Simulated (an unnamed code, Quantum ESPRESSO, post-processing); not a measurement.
# V(100), 5 layers: capacitance across a vacuum gap, part 4 of 6

Wanted: the capacitance of V(100), 5 layers by the effective screening medium.

Quantum ESPRESSO 7.5; plane-wave DFT, PBE, GBRV ultrasoft pseudopotentials; geometry by the unnamed code with PAW datasets.

So far. Step 5 (Ground state): The electrode's potential over the Fermi level goes from 2.896 to 3.687 eV, the far face's from 3.844 to 3.837 eV. Step 6 (SCF with pw.x: charge 0.0137 e): The electrode's potential over the Fermi level goes from 3.687 to 4.518 eV, the far face's from 3.837 to 3.835 eV.

### 7. Ground state: charge 0.0274 e

File q4.in:

```
&control
  prefix = 'q4'
  outdir = './out'
  pseudo_dir = './pseudo'
  calculation = 'scf'
  tprnfor = .true.
/
&system
  ibrav = 0
  nat = 5
  ntyp = 1
  ecutwfc = 40
  ecutrho = 200
  occupations = 'smearing'
  smearing = 'mv'
  degauss = 0.02
  assume_isolated = 'esm'
  esm_bc = 'bc3'
  tot_charge = 0.0274
/
&electrons
  conv_thr = 1e-08
  mixing_beta = 0.4
  electron_maxstep = 120
  mixing_mode = 'local-TF'
  startingpot = 'file'
/
ATOMIC_SPECIES
  V   50.9415  v_pbe_v1.4.uspp.F.UPF
CELL_PARAMETERS angstrom
  3.02000000000000 0.00000000000000 0.00000000000000
  0.00000000000000 3.02000000000000 0.00000000000000
  0.00000000000000 0.00000000000000 21.04000000000000
ATOMIC_POSITIONS crystal
  V   0.000000000000 0.000000000000 -0.019179151804
  V   0.500000000000 0.500000000000 0.052588909096
  V   0.000000000000 0.000000000000 0.124356969896
  V   0.500000000000 0.500000000000 0.196161573376
  V   -0.000000000000 -0.000000000000 0.256821737355
K_POINTS automatic
  8 8 1 0 0 0
```

Launch:

```bash
> cp -r out/q3.save out/q4.save
> OMP_NUM_THREADS=1 mpirun -n 4 pw.x -nk 4 -in q4.in > q4.out
```

What it wrote:

```text
[banner, memory and clock lines left out]
Program PWSCF v.7.5 starts
[...]
Message from routine setup:
[...]
number of electrons       =        64.97
     number of Kohn-Sham states=           39
     kinetic-energy cutoff     =      40.0000  Ry
     charge density cutoff     =     200.0000  Ry
[...]
number of k points=    15  Marzari-Vanderbilt smearing, width (Ry)=  0.0200
[...]
Dense  grid:    61879 G-vectors     FFT dimensions: (  25,  25, 180)
[...]
The initial density is read from file :
[...]
negative rho (up, down):  5.733E-03 0.000E+00
     Starting wfcs are   50 randomized atomic wfcs
[...]
negative rho (up, down):  5.682E-03 0.000E+00
[...]
estimated scf accuracy    <       2.50770045 Ry
[...]
negative rho (up, down):  5.561E-03 0.000E+00
[...]
estimated scf accuracy    <       1.54137940 Ry
[...]
negative rho (up, down):  5.550E-03 0.000E+00
[...]
estimated scf accuracy    <       0.02757389 Ry
[...]
negative rho (up, down):  5.545E-03 0.000E+00
[...]
estimated scf accuracy    <       0.00604242 Ry
[...]
negative rho (up, down):  5.535E-03 0.000E+00
[...]
estimated scf accuracy    <       0.05806132 Ry
[...]
negative rho (up, down):  5.536E-03 0.000E+00
[...]
estimated scf accuracy    <       0.03812726 Ry
[...]
negative rho (up, down):  5.537E-03 0.000E+00
[...]
estimated scf accuracy    <       0.00425532 Ry
[...]
negative rho (up, down):  5.523E-03 0.000E+00
[...]
estimated scf accuracy    <       0.01455737 Ry
[...]
negative rho (up, down):  5.529E-03 0.000E+00
[...]
estimated scf accuracy    <       0.00936686 Ry
[...]
negative rho (up, down):  5.534E-03 0.000E+00
[...]
estimated scf accuracy    <       0.00435423 Ry
[...]
negative rho (up, down):  5.526E-03 0.000E+00
[...]
estimated scf accuracy    <       0.00551270 Ry
[...]
negative rho (up, down):  5.526E-03 0.000E+00
[...]
estimated scf accuracy    <       0.00465376 Ry
[...]
negative rho (up, down):  5.749E-03 0.000E+00
[...]
estimated scf accuracy    <       0.00000064 Ry
[...]
negative rho (up, down):  5.746E-03 0.000E+00
[...]
estimated scf accuracy    <       0.00000005 Ry
[...]
negative rho (up, down):  5.743E-03 0.000E+00
[...]
estimated scf accuracy    <       0.00000005 Ry
[...]
negative rho (up, down):  5.745E-03 0.000E+00
[...]
estimated scf accuracy    <       0.00000594 Ry
[...]
negative rho (up, down):  5.747E-03 0.000E+00
[...]
estimated scf accuracy    <       0.00000773 Ry
[...]
negative rho (up, down):  5.747E-03 0.000E+00
[...]
estimated scf accuracy    <       0.00000206 Ry
[...]
negative rho (up, down):  5.745E-03 0.000E+00
[...]
estimated scf accuracy    <       0.00000212 Ry
[...]
negative rho (up, down):  5.745E-03 0.000E+00
[...]
estimated scf accuracy    <       0.00000017 Ry
[...]
negative rho (up, down):  5.744E-03 0.000E+00
[...]
estimated scf accuracy    <       0.00000008 Ry
[...]
negative rho (up, down):  5.744E-03 0.000E+00
[...]
the Fermi energy is    -5.3859 ev
!    total energy              =    -725.15138087 Ry
     estimated scf accuracy    <          5.7E-09 Ry
     smearing contrib. (-TS)   =       0.00203638 Ry
     internal energy E=F+TS    =    -725.15341725 Ry
[...]
one-electron contribution =  -41750.33052487 Ry
     hartree contribution      =   20852.85416826 Ry
     xc contribution           =     -97.88555791 Ry
     ewald contribution        =   20270.20849727 Ry
     convergence has been achieved in  51 iterations
     negative rho (up, down):  5.744E-03 0.000E+00
[...]
Total force =     0.066017     Total SCF correction =     0.000137
[...]
```

Read from the output:

```
Fermi energy                                                   : -5.386 eV
slope of the potential above                                   : 0.5445 eV/Å
vacuum line at the upper end of the cell, over the Fermi level : 5.386 eV
```

The electrode's potential over the Fermi level goes from 4.518 to 5.386 eV, the far face's from 3.835 to 3.835 eV.

### 8. SCF with pw.x: charge 0.0547 e

q5.in is the input of step 7 with these lines changed:

```diff
@@ -1,3 +1,3 @@
 &control
-  prefix = 'q4'
+  prefix = 'q5'
   outdir = './out'
@@ -18,3 +18,3 @@
   esm_bc = 'bc3'
-  tot_charge = 0.0274
+  tot_charge = 0.0547
 /
```

Launch:

```bash
> cp -r out/q4.save out/q5.save
> OMP_NUM_THREADS=1 mpirun -n 4 pw.x -nk 4 -in q5.in > q5.out
```

What it wrote:

```text
[banner, memory and clock lines left out]
Program PWSCF v.7.5 starts
[...]
Message from routine setup:
[...]
number of electrons       =        64.95
     number of Kohn-Sham states=           39
     kinetic-energy cutoff     =      40.0000  Ry
     charge density cutoff     =     200.0000  Ry
[...]
number of k points=    15  Marzari-Vanderbilt smearing, width (Ry)=  0.0200
[...]
Dense  grid:    61879 G-vectors     FFT dimensions: (  25,  25, 180)
[...]
The initial density is read from file :
[...]
negative rho (up, down):  5.742E-03 0.000E+00
     Starting wfcs are   50 randomized atomic wfcs
[...]
negative rho (up, down):  5.949E-03 0.000E+00
[...]
estimated scf accuracy    <      11.68081905 Ry
[...]
negative rho (up, down):  5.504E-03 0.000E+00
[...]
estimated scf accuracy    <       5.20198243 Ry
[...]
negative rho (up, down):  5.626E-03 0.000E+00
[...]
estimated scf accuracy    <       0.07224961 Ry
[...]
negative rho (up, down):  5.532E-03 0.000E+00
[...]
estimated scf accuracy    <       0.61170694 Ry
[...]
negative rho (up, down):  5.570E-03 0.000E+00
[...]
estimated scf accuracy    <       0.14714526 Ry
[...]
negative rho (up, down):  5.543E-03 0.000E+00
[...]
estimated scf accuracy    <       0.02634979 Ry
[...]
negative rho (up, down):  5.536E-03 0.000E+00
[...]
estimated scf accuracy    <       0.18933528 Ry
[...]
negative rho (up, down):  5.534E-03 0.000E+00
[...]
estimated scf accuracy    <       0.09615660 Ry
[...]
negative rho (up, down):  5.525E-03 0.000E+00
[...]
estimated scf accuracy    <       0.09055214 Ry
[...]
negative rho (up, down):  5.526E-03 0.000E+00
[...]
estimated scf accuracy    <       0.07253132 Ry
[...]
negative rho (up, down):  5.561E-03 0.000E+00
[...]
estimated scf accuracy    <       0.02567513 Ry
[...]
negative rho (up, down):  5.552E-03 0.000E+00
[...]
estimated scf accuracy    <       0.01846688 Ry
[...]
negative rho (up, down):  5.771E-03 0.000E+00
[...]
estimated scf accuracy    <       0.00000035 Ry
[...]
negative rho (up, down):  5.776E-03 0.000E+00
[...]
estimated scf accuracy    <       0.00000069 Ry
[...]
negative rho (up, down):  5.776E-03 0.000E+00
[...]
estimated scf accuracy    <       0.00000084 Ry
[...]
negative rho (up, down):  5.775E-03 0.000E+00
[...]
estimated scf accuracy    <       0.00000030 Ry
[...]
negative rho (up, down):  5.772E-03 0.000E+00
[...]
estimated scf accuracy    <       0.00000168 Ry
[...]
negative rho (up, down):  5.764E-03 0.000E+00
[...]
estimated scf accuracy    <       0.00000052 Ry
[...]
negative rho (up, down):  5.763E-03 0.000E+00
[...]
estimated scf accuracy    <       0.00000031 Ry
[...]
negative rho (up, down):  5.761E-03 0.000E+00
[...]
estimated scf accuracy    <       0.00000087 Ry
[...]
negative rho (up, down):  5.762E-03 0.000E+00
[...]
estimated scf accuracy    <       0.00000017 Ry
[...]
negative rho (up, down):  5.761E-03 0.000E+00
[...]
the Fermi energy is    -7.2059 ev
!    total energy              =    -725.13824207 Ry
     estimated scf accuracy    <          4.0E-09 Ry
     smearing contrib. (-TS)   =       0.00221196 Ry
     internal energy E=F+TS    =    -725.14045404 Ry
[...]
one-electron contribution =  -41741.63422457 Ry
     hartree contribution      =   20844.16192392 Ry
     xc contribution           =     -97.87665065 Ry
     ewald contribution        =   20270.20849727 Ry
     convergence has been achieved in  65 iterations
     negative rho (up, down):  5.761E-03 0.000E+00
[...]
Total force =     0.065958     Total SCF correction =     0.000199
[...]
```

Read from the output:

| Quantity | Value |
| --- | --- |
| Fermi energy | -7.206 eV |
| vacuum line at the lower end of the cell, over the Fermi level | 3.833 eV |
| slope of the potential above | 1.085 eV/Å |
| vacuum line at the upper end of the cell, over the Fermi level | 7.205 eV |

The electrode's potential over the Fermi level goes from 5.386 to 7.205 eV, the far face's from 3.835 to 3.833 eV.

Gauss's law asks for a slope of 180.95 q/A = 1.085 eV/Å in the gap; the run gives 1.085.

Each curve counts from the Fermi level of its own run.

The potential energy (potential at -0.0274 e) oscillates, so the rows of the table below give means over windows of 1.52 Å about each position, cut where the curve ends. Its maxima inside the range that stand out by 2 % of the span (Å: eV): 0.3: -5.91, 1.9: -5.94, 3.4: -5.92, 4.8: -9.97, 7.8: 3.34. Its minima: -0.3: -14.2, 1.1: -13.9, 2.6: -14.1, 4.2: -14.3, 5.4: -14.6.

The runs together. The potential energy by z; means over each step:

```csv
z (Å),potential at -0.0274 e (eV),potential at -0.0137 e (eV),potential at 0 e (eV),potential at 0.0137 e (eV),potential at 0.0274 e (eV),potential at 0.0547 e (eV)
-9.76,3.86,3.84,3.84,3.84,3.83,3.83
-8.24,3.85,3.84,3.84,3.83,3.83,3.83
-6.72,3.85,3.84,3.83,3.83,3.83,3.83
-5.20,3.84,3.83,3.83,3.83,3.83,3.83
-3.68,3.79,3.78,3.78,3.78,3.78,3.79
-2.16,2.70,2.69,2.69,2.69,2.69,2.69
-0.64,-8.79,-8.79,-8.79,-8.79,-8.79,-8.79
0.88,-9.99,-9.99,-9.99,-9.99,-9.99,-9.99
2.40,-10.1,-10.1,-10.1,-10.1,-10.1,-10.1
3.92,-10.5,-10.5,-10.5,-10.5,-10.4,-10.4
5.44,-10.4,-10.4,-10.4,-10.4,-10.4,-10.4
6.96,2.11,2.10,2.10,2.11,2.14,2.23
8.48,3.15,3.37,3.63,3.92,4.24,4.97
10.00,2.52,3.08,3.68,4.33,5.00,6.45
```

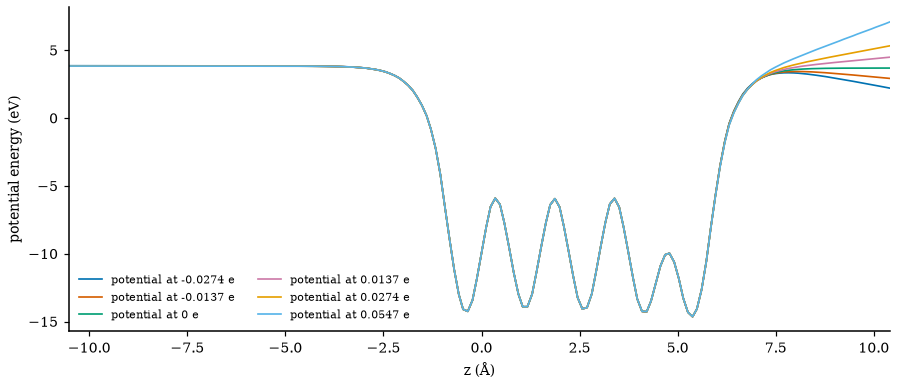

Potential energy, plotted against z.

### 9. Potential against charge, and the capacitance

Read from the output:

```
mean capacitance (straight-line fit) : 2.845 μF/cm²
effective gap ε₀/C                   : 3.112 Å
```

The electrode's potential less the Fermi level by charge of the slab:

```csv
charge of the slab (1e13 e/cm²),electrode's potential less the Fermi level (eV)
-3.00,2.15
-1.50,2.90
0.00,3.69
1.50,4.52
3.00,5.39
6.00,7.21
```

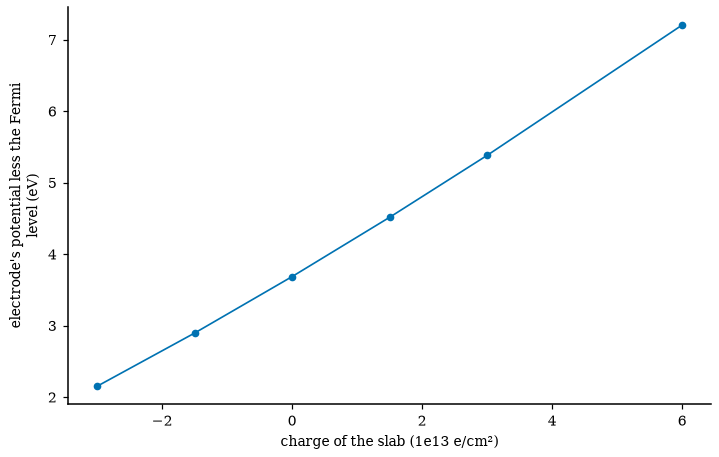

Electrode's potential less the Fermi level against charge of the slab.

Table of differential capacitance by charge of the slab:

```csv
charge of the slab (1e13 e/cm²),differential capacitance (μF/cm²)
-2.25,3.23
-0.75,3.04
0.75,2.90
2.25,2.77
4.50,2.64
```

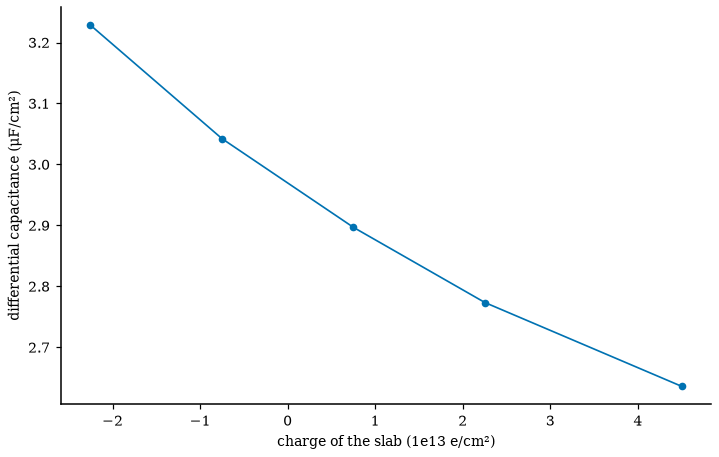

Differential capacitance against charge of the slab.

(Continued in part 5 of 6.)

[Logs are printed without paths, hosts, clocks, repeated set-up lines and the standing remarks that a program may print on its own settings, such as how far it seeks lower states.]

[Hosts, paths, dates, database ids (printed as entryN), source tags and the programs' standing remarks are cut or masked in the printed files.]

[Maps of the electrostatic potential energy from the unnamed code leave out the sawtooth potential of an applied field or a dipole correction, so their vacuum need not be flat; planar profiles and work functions include it.]
